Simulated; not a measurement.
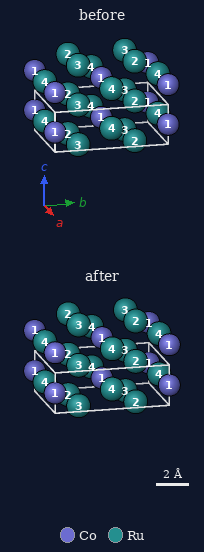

The structure of a crystal of CoRu₃ (a generated structure, set up in Cmmm) (coarse preliminary run) before (top) and after (bottom) a relaxation, at one scale.

The picture is a spheres-only view of the conventional cell (2 times the calculation's cell), repeated 1 × 1 × 2 with one cell outlined, seen slightly off an axis. Lengths and directions refer to the drawn axes.

Theory: DFT PBE, scalar-relativistic, plane waves, PAW. Settings: plane-wave cutoff 420 eV; k-point mesh 4 × 4 × 6; occupations gaussian; smearing width 0.1 eV; collinear spin; cell and atoms relaxed; force threshold 0.04 eV/Å; at most 70 steps.

Question: Describe what moved and what it gained.

Answer: The atoms keep their places relative to the cell (all moves are under 0.005 Å). Cell: a 5.230 → 5.271 Å (+0.8 %), b 7.396 → 7.463 Å (+0.9 %), c 2.615 → 2.660 Å (+1.7 %). Volume +3.4 %. Some distances before and after: Ru2–Ru2 2.615 → 2.660 Å, Co1–Co1 2.615 → 2.660 Å, Co1–Ru2 2.615 → 2.643 Å, Ru2–Ru3 2.615 → 2.636 Å. The space group stays Cmmm (No. 65). After 3 accepted moves (4 points after the start) the energy has fallen by 15.0 meV per atom. All forces vanish by symmetry, so only the cell relaxes. Pressure: 10.69 GPa at the start and 0.00 GPa at the end. The SCF was repeated once at an unchanged geometry on a basis and grid sized afresh for the cell, which shifted the energy by 0.3 meV per atom at most. The program noted that the starting moments weren't kept. The run took 19 s on 4 threads of Arm Neoverse V1, with other jobs on the host, peak memory 0.43 GiB.

Limits of the set-up: the k-point mesh is coarse for a cell with partly filled bands.
